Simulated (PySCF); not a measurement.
## Run report: CH3Cl2FGeO, geometry relaxation

System: CH3Cl2FGeO, SMILES FC(Cl)(Cl)[O][GeH3].
Method: PBE0-D3(BJ)/def2-SVP geometry optimisation, gas phase (PySCF 2.14.0).

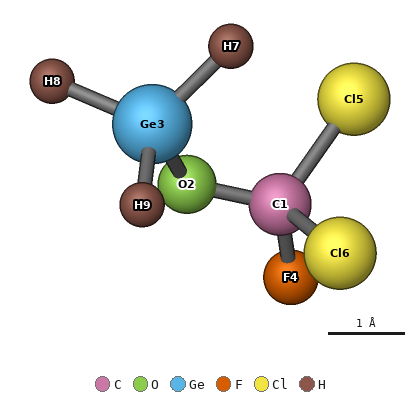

Fig. 1: The input geometry (ball-and-stick view, seen at a tilt; atoms are numbered from 1 in the order of the input). Sticks mark near contacts.

### Input
```
{"job": {"xc": "PBE0", "basis": "def2-SVP", "d3": "d3bj", "grid": 2, "kind": "geom", "shake": 0.01}, "charge": 0, "multiplicity": 1}
C     -1.225751    -0.135697    -0.275634
O     -0.110484    -0.421356    -0.815120
Ge     1.382280     0.047764     0.083460
F     -2.194695    -0.100705    -1.201444
Cl    -1.738232    -1.280875     0.987358
Cl    -1.231283     1.512820     0.485886
H      1.155881    -0.239760     1.534980
H      2.340425    -0.895420    -0.596161
H      1.666107     1.490081    -0.211875
```

The first line tells a small driver script what to run in PySCF; the rest is the geometry in Å.

Machine: 1 CPU thread, shared host.

Launched with:
```bash
OMP_NUM_THREADS=1 python <driver script> task.json out
```

### Output
```
step   0  E = -3210.89154126  max force = 0.048793
step   1  E = -3210.89733898  max force = 0.011476
step   2  E = -3210.89805289  max force = 0.003479
step   3  E = -3210.89812392  max force = 0.001157
step   4  E = -3210.89814722  max force = 0.000961
step   5  E = -3210.89815944  max force = 0.000661
step   6  E = -3210.89816752  max force = 0.000567
step   7  E = -3210.89817403  max force = 0.000699
step   8  E = -3210.89817717  max force = 0.000576
step   9  E = -3210.89817851  max force = 0.000223
optimisation converged
```

### Trajectory as extended XYZ (Å, eV, eV/Å), 10 frames, from step=0 to step=9
```
9
Properties=species:S:1:pos:R:3:forces:R:3 step=0 energy=-87372.80920
C    -1.2257   -0.1357   -0.2756   -2.5090   0.6696  -0.0029
O    -0.1105   -0.4214   -0.8151    1.2995  -0.4521  -0.8263
Ge    1.3823    0.0478    0.0835    0.9347  -0.1498  -0.1248
F    -2.1947   -0.1007   -1.2014    0.0042  -0.1706   0.0366
Cl   -1.7382   -1.2809    0.9874   -0.1044  -0.4512   0.3497
Cl   -1.2313    1.5128    0.4859   -0.1032   0.4649   0.2310
H     1.1559   -0.2398    1.5350   -0.0883  -0.1525   0.5866
H     2.3404   -0.8954   -0.5962    0.4238  -0.2667  -0.1076
H     1.6661    1.4901   -0.2119    0.1428   0.5083  -0.1423
9
Properties=species:S:1:pos:R:3:forces:R:3 step=1 energy=-87372.96696
C    -1.3186   -0.0717   -0.2372    0.5480  -0.0679   0.1914
O    -0.1275   -0.3320   -0.7382    0.3241   0.1629   0.2320
Ge    1.4811    0.0626    0.1209   -0.5901  -0.0590  -0.1104
F    -2.2348   -0.1445   -1.1863   -0.1413   0.0607  -0.0805
Cl   -1.7790   -1.2506    1.0586   -0.0109   0.0847  -0.0352
Cl   -1.3874    1.6007    0.4981   -0.1062  -0.1334  -0.0832
H     1.2481   -0.2271    1.6155    0.0651   0.0169  -0.1651
H     2.4530   -0.9108   -0.5645   -0.1205   0.0955   0.0472
H     1.7622    1.5446   -0.1777    0.0318  -0.1604   0.0038
9
Properties=species:S:1:pos:R:3:forces:R:3 step=2 energy=-87372.98639
C    -1.3007   -0.0720   -0.2352    0.0837   0.0155   0.1170
O    -0.1123   -0.3195   -0.7396    0.0461   0.0997   0.0837
Ge    1.4656    0.0668    0.1238   -0.1789  -0.0563  -0.0505
F    -2.2231   -0.1569   -1.1811   -0.0769  -0.0422  -0.1103
Cl   -1.7523   -1.2407    1.0689    0.0258  -0.0005  -0.0136
Cl   -1.4163    1.5988    0.4820    0.0270  -0.0253  -0.0226
H     1.2439   -0.2365    1.6067    0.0132   0.0053   0.0115
H     2.4187   -0.9043   -0.5696    0.0349  -0.0091  -0.0058
H     1.7737    1.5354   -0.1668    0.0252   0.0131  -0.0095
9
Properties=species:S:1:pos:R:3:forces:R:3 step=3 energy=-87372.98832
C    -1.3008   -0.0706   -0.2346   -0.0236  -0.0064   0.0458
O    -0.1125   -0.3077   -0.7402    0.0184   0.0595  -0.0189
Ge    1.4583    0.0682    0.1238    0.0054  -0.0395  -0.0108
F    -2.2248   -0.1733   -1.1814   -0.0128  -0.0125  -0.0039
Cl   -1.7312   -1.2399    1.0748   -0.0096   0.0022  -0.0011
Cl   -1.4284    1.6014    0.4727   -0.0005  -0.0233  -0.0205
H     1.2415   -0.2397    1.6061   -0.0008   0.0074   0.0149
H     2.4130   -0.9023   -0.5713    0.0178  -0.0019   0.0023
H     1.7819    1.5351   -0.1607    0.0058   0.0144  -0.0078
9
Properties=species:S:1:pos:R:3:forces:R:3 step=4 energy=-87372.98895
C    -1.3030   -0.0714   -0.2325   -0.0494  -0.0066   0.0007
O    -0.1129   -0.2962   -0.7401   -0.0028   0.0280  -0.0284
Ge    1.4589    0.0702    0.1222    0.0491  -0.0205   0.0100
F    -2.2272   -0.1875   -1.1792    0.0148  -0.0069   0.0153
Cl   -1.7221   -1.2421    1.0788    0.0020  -0.0004   0.0044
Cl   -1.4479    1.6000    0.4673    0.0043  -0.0079  -0.0045
H     1.2447   -0.2372    1.6058   -0.0062   0.0083   0.0023
H     2.4146   -0.9011   -0.5725   -0.0036   0.0031   0.0056
H     1.7920    1.5364   -0.1605   -0.0083   0.0029  -0.0055
9
Properties=species:S:1:pos:R:3:forces:R:3 step=5 energy=-87372.98929
C    -1.3048   -0.0735   -0.2305   -0.0215  -0.0140  -0.0194
O    -0.1135   -0.2848   -0.7424   -0.0104   0.0041  -0.0329
Ge    1.4602    0.0737    0.1197    0.0340   0.0011   0.0208
F    -2.2305   -0.2011   -1.1747    0.0224   0.0027   0.0238
Cl   -1.7066   -1.2485    1.0820   -0.0004  -0.0054   0.0098
Cl   -1.4634    1.5954    0.4678   -0.0043   0.0084   0.0043
H     1.2425   -0.2273    1.6043   -0.0029   0.0064  -0.0047
H     2.4151   -0.9014   -0.5705   -0.0084  -0.0006   0.0024
H     1.7981    1.5386   -0.1665   -0.0085  -0.0027  -0.0040
9
Properties=species:S:1:pos:R:3:forces:R:3 step=6 energy=-87372.98951
C    -1.3053   -0.0776   -0.2275    0.0122  -0.0195  -0.0291
O    -0.1140   -0.2736   -0.7465   -0.0154  -0.0062  -0.0153
Ge    1.4613    0.0800    0.1158    0.0067   0.0133   0.0176
F    -2.2334   -0.2135   -1.1675    0.0082   0.0062   0.0148
Cl   -1.6876   -1.2614    1.0834    0.0012  -0.0037   0.0100
Cl   -1.4787    1.5870    0.4757   -0.0045   0.0130   0.0097
H     1.2382   -0.2077    1.6022    0.0017   0.0032  -0.0057
H     2.4131   -0.9040   -0.5655   -0.0063  -0.0016   0.0011
H     1.8036    1.5420   -0.1809   -0.0037  -0.0047  -0.0030
9
Properties=species:S:1:pos:R:3:forces:R:3 step=7 energy=-87372.98968
C    -1.3049   -0.0846   -0.2241    0.0359  -0.0143  -0.0143
O    -0.1150   -0.2639   -0.7528   -0.0228  -0.0126  -0.0015
Ge    1.4611    0.0897    0.1103   -0.0151   0.0170   0.0084
F    -2.2384   -0.2243   -1.1574    0.0023   0.0025   0.0012
Cl   -1.6645   -1.2808    1.0829    0.0003  -0.0045   0.0040
Cl   -1.4905    1.5732    0.4918   -0.0054   0.0174   0.0095
H     1.2318   -0.1775    1.5993    0.0042  -0.0001  -0.0040
H     2.4093   -0.9074   -0.5564   -0.0006  -0.0018  -0.0004
H     1.8083    1.5466   -0.2044    0.0012  -0.0036  -0.0028
9
Properties=species:S:1:pos:R:3:forces:R:3 step=8 energy=-87372.98977
C    -1.3039   -0.0925   -0.2198    0.0296  -0.0112  -0.0053
O    -0.1166   -0.2583   -0.7576   -0.0069  -0.0064   0.0169
Ge    1.4598    0.1003    0.1044   -0.0183   0.0105  -0.0027
F    -2.2419   -0.2322   -1.1478   -0.0150   0.0017  -0.0077
Cl   -1.6458   -1.3020    1.0807    0.0025   0.0036  -0.0010
Cl   -1.4985    1.5591    0.5108   -0.0014   0.0038   0.0035
H     1.2278   -0.1453    1.5964    0.0033  -0.0016  -0.0004
H     2.4053   -0.9093   -0.5469    0.0036  -0.0001  -0.0007
H     1.8110    1.5515   -0.2309    0.0026  -0.0003  -0.0025
9
Properties=species:S:1:pos:R:3:forces:R:3 step=9 energy=-87372.98981
C    -1.3033   -0.0985   -0.2173    0.0115  -0.0004   0.0087
O    -0.1175   -0.2585   -0.7593   -0.0047  -0.0064   0.0108
Ge    1.4585    0.1072    0.1007   -0.0078   0.0041  -0.0059
F    -2.2450   -0.2367   -1.1420   -0.0039  -0.0031  -0.0066
Cl   -1.6368   -1.3133    1.0805    0.0013   0.0015  -0.0042
Cl   -1.5003    1.5501    0.5211   -0.0013   0.0026  -0.0005
H     1.2273   -0.1274    1.5944    0.0013  -0.0011   0.0005
H     2.4049   -0.9073   -0.5423    0.0029   0.0015  -0.0009
H     1.8095    1.5555   -0.2466    0.0008   0.0012  -0.0018
```

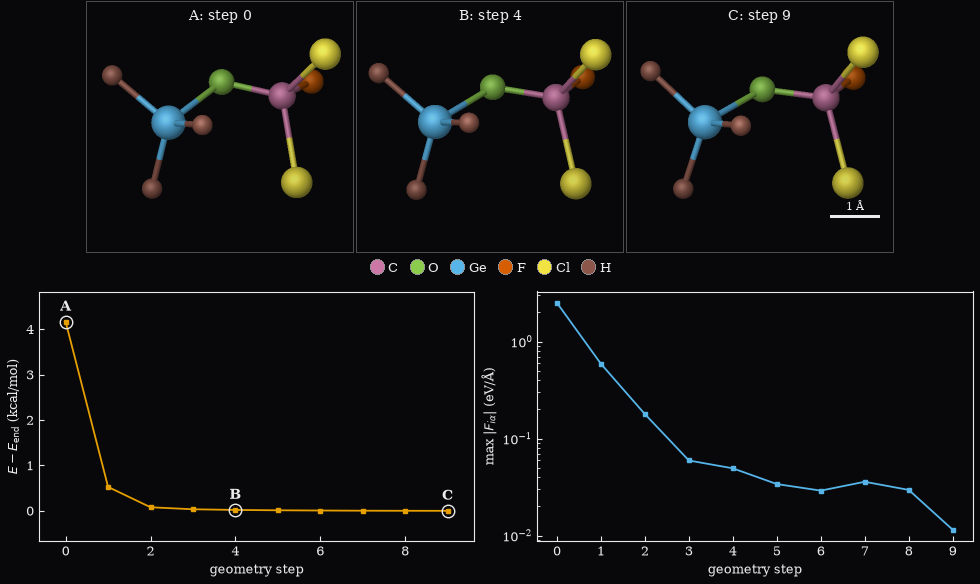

Fig. 2: Frames of the relaxation (ball-and-stick view, seen at a tilt) above the curves, on which the letters mark them (steps are counted from 0).

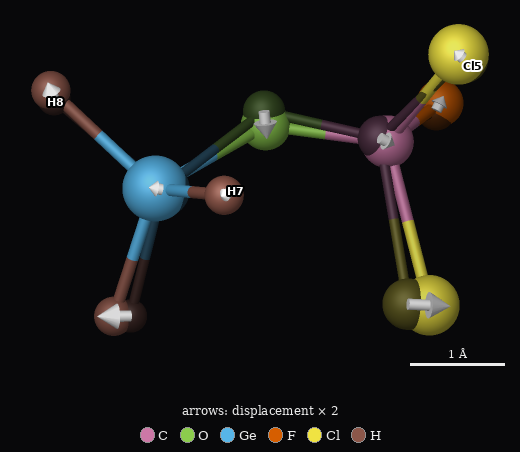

Fig. 3: Start (faint) and end (solid) with the displacements as white arrows, magnified 2 times (ball-and-stick view, seen at a tilt). The two geometries are laid on each other by the best rigid fit. The largest move after the best rigid fit is that of Cl6, 0.24 Å. Largest moves by element: Cl 0.24 Å, H 0.19 Å, O 0.16 Å, C 0.10 Å, F 0.09 Å, Ge 0.07 Å. Among the contacts that change: C1–O2 1.271 → 1.314 Å, Ge3–H7 1.497 → 1.530 Å, C1–Cl5 1.780 → 1.809 Å, O2–Ge3 1.804 → 1.832 Å. Among the angles that change: C1–O2–Ge3 117.1° → 124.0°, O2–Ge3–H8 98.0° → 101.7°, F4–C1–Cl6 105.3° → 107.5°. The energy falls by 4.16 kcal/mol in 9 geometry steps. Largest force component: 2.5 eV/Å at the start, 0.011 eV/Å at the end. (Atoms are counted from 1 in the order of the input.)

### Key numbers

- outcome: converged
- total energy: −3210.898179 hartree
- dipole moment: 3.25 D
- point group: C1
- wall time: 1.7 min
- peak memory: 0.64 GiB
